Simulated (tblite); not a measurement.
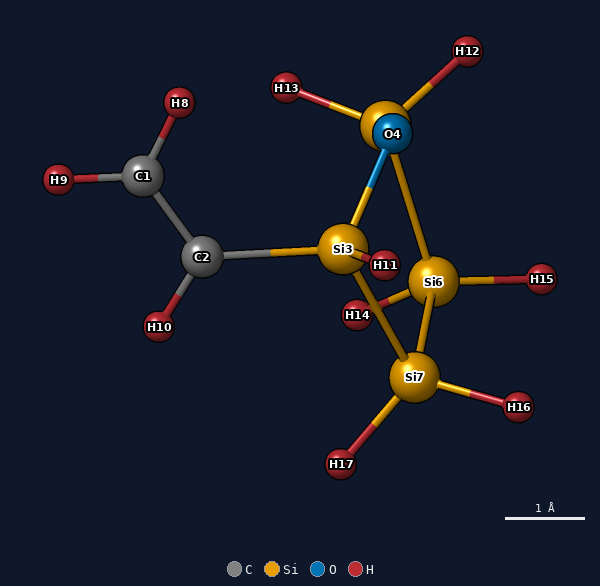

**Figure 1.** The starting structure (ball-and-stick view, seen at a tilt; atoms are numbered from 1 in the order of the input).

Geometry relaxation of C₂H₁₀OSi₄ (part 1 of 2)

The run: geometry relaxation of C₂H₁₀OSi₄. Method and program: GFN2-xTB geometry optimisation, gas phase (tblite 0.8.0).

It belongs to a series of runs on one base structure; here: S replaced by O.

### The input
```
{"job": {"kind": "relax", "xc": "GFN2-xTB", "basis": "xTB"}, "charge": 0, "multiplicity": 1}
C      2.965200     0.431700     0.176400
C      1.997500    -0.382900    -0.258700
Si     0.503300     0.241300    -1.046000
O     -0.159200     1.638800    -0.342700
Si    -1.019000     1.274300     1.062900
Si    -2.248900    -0.576700     0.698500
Si    -1.138900    -1.295000    -1.125800
H      2.870000     1.508500     0.064700
H      3.860600     0.066000     0.654800
H      2.171200    -1.448800    -0.087800
H      0.814600     0.561400    -2.454800
H     -2.018200     2.351600     1.277000
H     -0.244100     1.194100     2.302800
H     -2.083900    -1.528800     1.825400
H     -3.629700    -0.242000     0.407300
H     -2.035200    -1.132100    -2.235400
H     -0.612200    -2.649400    -0.928500
```

The first line tells a small driver script what to run in tblite; the rest is the geometry in Å.

Hardware: 1 CPU thread, shared host.

Run as:
```bash
OMP_NUM_THREADS=1 python <driver script> task.json out
```

### The program's output
```
step      E/eV     max force
  0    -553.66755    2.867
  1    -553.88623    1.576
  2    -553.99885    1.077
  3    -554.11072    1.039
  4    -554.30898    0.964
  5    -554.41741    0.618
  6    -554.45616    0.561
  7    -554.49622    0.626
  8    -554.53195    0.587
  9    -554.57812    0.616
 10    -554.61438    0.490
 11    -554.63602    0.266
 12    -554.64796    0.246
 13    -554.65670    0.245
 14    -554.66298    0.154
 15    -554.66607    0.115
 16    -554.66760    0.101
 17    -554.66904    0.119
 18    -554.67050    0.099
 19    -554.67175    0.087
 20    -554.67285    0.091
 21    -554.67414    0.106
 22    -554.67586    0.145
 23    -554.67766    0.126
 24    -554.67889    0.067
 25    -554.67954    0.056
 26    -554.68002    0.051
 27    -554.68062    0.060
 28    -554.68141    0.063
 29    -554.68226    0.074
 30    -554.68311    0.074
 31    -554.68402    0.070
 32    -554.68515    0.085
 33    -554.68641    0.107
 34    -554.68754    0.093
 35    -554.68845    0.080
 36    -554.68933    0.079
 37    -554.69050    0.102
 38    -554.69194    0.088
 39    -554.69317    0.079
 40    -554.69397    0.074
 41    -554.69466    0.073
 42    -554.69569    0.108
 43    -554.69735    0.123
 44    -554.69966    0.132
 45    -554.70224    0.159
 46    -554.70484    0.160
 47    -554.70751    0.134
 48    -554.71027    0.148
 49    -554.71172    0.107
 50    -554.71265    0.224
 51    -554.71436    0.084
 52    -554.71506    0.072
 53    -554.71774    0.101
 54    -554.71993    0.125
 55    -554.72299    0.123
 56    -554.72513    0.112
 57    -554.72567    0.166
 58    -554.72712    0.109
 59    -554.72792    0.078
 60    -554.72913    0.071
 61    -554.72975    0.064
 62    -554.73055    0.094
 63    -554.73155    0.084
 64    -554.73274    0.074
 65    -554.73370    0.060
 66    -554.73429    0.054
 67    -554.73470    0.062
 68    -554.73512    0.084
 69    -554.73577    0.076
 70    -554.73685    0.073
 71    -554.73802    0.101
 72    -554.73891    0.085
 73    -554.73985    0.074
 74    -554.74078    0.101
 75    -554.74145    0.124
 76    -554.74261    0.099
 77    -554.74367    0.091
 78    -554.74515    0.107
 79    -554.74603    0.097
 80    -554.74756    0.074
 81    -554.74890    0.091
 82    -554.74983    0.120
 83    -554.75101    0.144
 84    -554.75203    0.065
 85    -554.75371    0.078
 86    -554.75437    0.075
 87    -554.75571    0.087
 88    -554.75699    0.105
 89    -554.75889    0.137
 90    -554.76113    0.180
 91    -554.76286    0.165
 92    -554.76444    0.149
 93    -554.76550    0.140
 94    -554.76639    0.079
 95    -554.76774    0.095
 96    -554.76896    0.091
 97    -554.77017    0.089
 98    -554.77114    0.097
 99    -554.77182    0.083
100    -554.77246    0.076
101    -554.77317    0.094
102    -554.77440    0.112
103    -554.77492    0.060
104    -554.77529    0.029
105    -554.77545    0.028
106    -554.77559    0.025
107    -554.77576    0.029
108    -554.77602    0.031
109    -554.77628    0.026
110    -554.77642    0.014
111    -554.77647    0.016
112    -554.77650    0.013
113    -554.77653    0.013
114    -554.77657    0.012
115    -554.77660    0.011
116    -554.77662    0.012
117    -554.77664    0.015
118    -554.77667    0.016
119    -554.77671    0.017
120    -554.77676    0.015
121    -554.77679    0.013
122    -554.77681    0.013
123    -554.77683    0.013
124    -554.77685    0.014
125    -554.77689    0.014
126    -554.77693    0.016
127    -554.77698    0.015
128    -554.77702    0.015
129    -554.77705    0.015
130    -554.77708    0.014
131    -554.77711    0.017
132    -554.77717    0.018
133    -554.77723    0.022
134    -554.77730    0.023
135    -554.77737    0.018
136    -554.77742    0.013
137    -554.77746    0.012
138    -554.77748    0.010
```

### Trajectory as extended XYZ (Å, eV, eV/Å), 13 of the 139 frames kept, from step=0 to step=138
```
17
Properties=species:S:1:pos:R:3:forces:R:3 step=0 energy=-553.66755
C     2.9652    0.4317    0.1764   -0.4600  -0.1060  -0.1800
C     1.9975   -0.3829   -0.2587    2.4280  -0.2670   1.5010
Si    0.5033    0.2413   -1.0460   -1.1750   1.5170  -1.8900
O    -0.1592    1.6388   -0.3427    0.0170  -1.7510   0.8870
Si   -1.0190    1.2743    1.0629   -0.4190   1.5800   0.2170
Si   -2.2489   -0.5767    0.6985   -0.3060  -0.6680   0.7220
Si   -1.1389   -1.2950   -1.1258    0.0060  -0.8620   0.1050
H     2.8700    1.5085    0.0647    0.0990  -0.2830   0.0640
H     3.8606    0.0660    0.6548    0.0290   0.0760  -0.0040
H     2.1712   -1.4488   -0.0878   -0.2600   0.2550  -0.2230
H     0.8146    0.5614   -2.4548    0.1070   0.4970   0.2200
H    -2.0182    2.3516    1.2770    0.5750   0.1320  -0.2570
H    -0.2441    1.1941    2.3028    0.3660   0.1390  -0.2550
H    -2.0839   -1.5288    1.8254   -0.3570   0.1900  -0.1320
H    -3.6297   -0.2420    0.4073   -0.3830  -0.0970   0.2330
H    -2.0352   -1.1321   -2.2354   -0.1620  -0.2490  -0.6800
H    -0.6122   -2.6494   -0.9285   -0.1060  -0.1020  -0.3270
17
Properties=species:S:1:pos:R:3:forces:R:3 step=12 energy=-554.64796
C     3.0020    0.4468    0.1850    0.0370  -0.0100   0.0140
C     2.0836   -0.3684   -0.3090   -0.0810  -0.0600   0.2070
Si    0.5065    0.2049   -1.1795   -0.0030  -0.0190   0.1460
O    -0.1714    1.3419   -0.1983    0.0330   0.1410  -0.0220
Si   -1.1072    1.3380    1.1506   -0.0060  -0.1920   0.0060
Si   -2.3193   -0.6304    0.7686   -0.0190   0.2360   0.0660
Si   -1.1812   -1.3740   -1.1372   -0.0770  -0.0530  -0.0790
H     2.9398    1.5198    0.0848   -0.0650  -0.0620  -0.1190
H     3.8695    0.0930    0.7218    0.0220  -0.0480   0.0540
H     2.1811   -1.4337   -0.1125    0.1330   0.0760  -0.1390
H     0.8626    0.9383   -2.3828   -0.0140   0.1970  -0.1210
H    -1.8104    2.6210    1.1374    0.0580   0.0010  -0.0970
H    -0.1359    1.3454    2.2547   -0.0960  -0.0110   0.0100
H    -2.2935   -1.5532    1.9122    0.0080  -0.0440   0.0300
H    -3.7593   -0.3675    0.5765    0.0430  -0.0320  -0.0010
H    -1.9898   -1.3590   -2.3669   -0.0320   0.0270  -0.0070
H    -0.6841   -2.7508   -1.1151    0.0590  -0.1490   0.0530
17
Properties=species:S:1:pos:R:3:forces:R:3 step=23 energy=-554.67766
C     2.9985    0.4343    0.1903    0.0390   0.0020  -0.0440
C     2.0832   -0.3868   -0.3009    0.0280   0.0150  -0.0170
Si    0.5098    0.2115   -1.1732    0.0270  -0.0330  -0.0050
O    -0.1519    1.3505   -0.1860    0.0470   0.0330   0.0180
Si   -1.1078    1.3414    1.1434   -0.0750  -0.0990  -0.0230
Si   -2.3148   -0.6156    0.7688   -0.0400   0.0130   0.0640
Si   -1.1781   -1.3893   -1.1369    0.0270   0.0040   0.0220
H     2.9159    1.5046    0.0682   -0.0340  -0.0720   0.0320
H     3.8762    0.0939    0.7249   -0.0560  -0.0070  -0.0260
H     2.2195   -1.4552   -0.1590    0.0050   0.0590  -0.0220
H     0.8335    1.0287   -2.3455    0.0070  -0.0240   0.0100
H    -1.7740    2.6379    1.0581    0.0000   0.0290   0.0040
H    -0.1902    1.3219    2.2865   -0.0170   0.0300   0.0370
H    -2.2867   -1.5501    1.9118    0.0160   0.0380  -0.0400
H    -3.7579   -0.3755    0.5817    0.0280  -0.0080  -0.0090
H    -1.9999   -1.3633   -2.3582    0.0070  -0.0170  -0.0050
H    -0.6823   -2.7769   -1.0838   -0.0070   0.0380   0.0030
17
Properties=species:S:1:pos:R:3:forces:R:3 step=34 energy=-554.68754
C     2.9984    0.4186    0.1763    0.0470  -0.0350  -0.0370
C     2.1067   -0.4046   -0.3508   -0.0260   0.0210   0.0030
Si    0.5171    0.2172   -1.1661    0.0150  -0.0160  -0.0060
O    -0.0908    1.3343   -0.1189   -0.0400  -0.0110  -0.0240
Si   -1.1347    1.3510    1.1432   -0.0170   0.0190   0.0140
Si   -2.3344   -0.6043    0.7680    0.0140  -0.0110   0.0200
Si   -1.1722   -1.3787   -1.1207    0.0100   0.0040   0.0280
H     2.8803    1.4888    0.1016    0.0030  -0.0490   0.0460
H     3.8815    0.0717    0.6928    0.0260   0.0250   0.0090
H     2.2650   -1.4736   -0.2544    0.0180   0.0320  -0.0360
H     0.8297    1.0502   -2.3335   -0.0310  -0.0310   0.0410
H    -1.7626    2.6644    1.0080   -0.0290  -0.0040  -0.0090
H    -0.2998    1.3468    2.3479    0.0180   0.0160   0.0230
H    -2.2609   -1.5324    1.9161   -0.0450   0.0550  -0.0600
H    -3.7791   -0.3888    0.5684    0.0360  -0.0180   0.0270
H    -1.9818   -1.3884   -2.3469   -0.0160   0.0040  -0.0460
H    -0.6695   -2.7602   -1.0411    0.0150   0.0000   0.0070
17
Properties=species:S:1:pos:R:3:forces:R:3 step=46 energy=-554.70484
C     3.0473    0.3698    0.1819    0.0090   0.0060  -0.1160
C     2.1738   -0.4152   -0.4274   -0.0940  -0.0580   0.0410
Si    0.5248    0.2098   -1.1073   -0.0500   0.0510  -0.0250
O    -0.0640    1.3107   -0.0328    0.0070  -0.0280   0.0210
Si   -1.1932    1.3890    1.1548    0.0380   0.0170  -0.0170
Si   -2.3622   -0.5805    0.7629   -0.0070   0.0210  -0.0270
Si   -1.1690   -1.3771   -1.0954    0.0140   0.0020  -0.0030
H     2.8473    1.4272    0.2670    0.1100  -0.0490   0.1060
H     3.9834    0.0056    0.5840   -0.0570   0.0850   0.0240
H     2.3881   -1.4754   -0.5080    0.0370   0.0290  -0.0350
H     0.7526    1.0482   -2.2868    0.0190   0.0200  -0.0240
H    -1.8283    2.6884    0.9225   -0.0060  -0.0350  -0.0180
H    -0.4358    1.4617    2.4100    0.0010  -0.0030  -0.0280
H    -2.3008   -1.4868    1.9187    0.0030  -0.0530   0.0520
H    -3.8082   -0.3969    0.5715   -0.0300   0.0270  -0.0270
H    -1.9297   -1.4250   -2.3593    0.0340   0.0100   0.0760
H    -0.6333   -2.7416   -0.9662   -0.0290  -0.0420   0.0000
17
Properties=species:S:1:pos:R:3:forces:R:3 step=58 energy=-554.72712
C     3.1069    0.2971    0.1873    0.0410  -0.0040  -0.0170
C     2.2441   -0.3879   -0.5459    0.0220  -0.0090  -0.0110
Si    0.5298    0.2173   -1.0519   -0.0050  -0.0110   0.0280
O    -0.0138    1.2684    0.0905   -0.0100  -0.0020   0.0200
Si   -1.2547    1.4197    1.1512    0.0210   0.0020  -0.0040
Si   -2.4098   -0.5577    0.7754    0.0180  -0.0120   0.0210
Si   -1.1419   -1.4004   -1.0033    0.0560  -0.0140  -0.0930
H     2.8623    1.2707    0.5781   -0.0470   0.0190   0.0100
H     4.0966   -0.0675    0.4257   -0.0390  -0.0260   0.0300
H     2.5449   -1.3638   -0.9128   -0.0050   0.0370  -0.0210
H     0.6678    1.0865   -2.2278   -0.0080  -0.0170  -0.0170
H    -1.9241    2.6599    0.7530    0.0150   0.0230  -0.0060
H    -0.6004    1.6223    2.4455    0.0080  -0.0050  -0.0120
H    -2.3818   -1.4557    1.9396   -0.0240  -0.0240   0.0590
H    -3.8476   -0.3615    0.5341   -0.0050   0.0020  -0.0250
H    -1.8442   -1.4562   -2.2965   -0.0350  -0.0040   0.0090
H    -0.6409   -2.7792   -0.8521   -0.0020   0.0450   0.0290
```

The GFN2-xTB geometry optimisation behind this (17 atoms in its input) took 1.4 s on one thread of Arm Neoverse V1, with a peak memory of 0.18 GiB. The machine was shared with other jobs, which can slow a run.
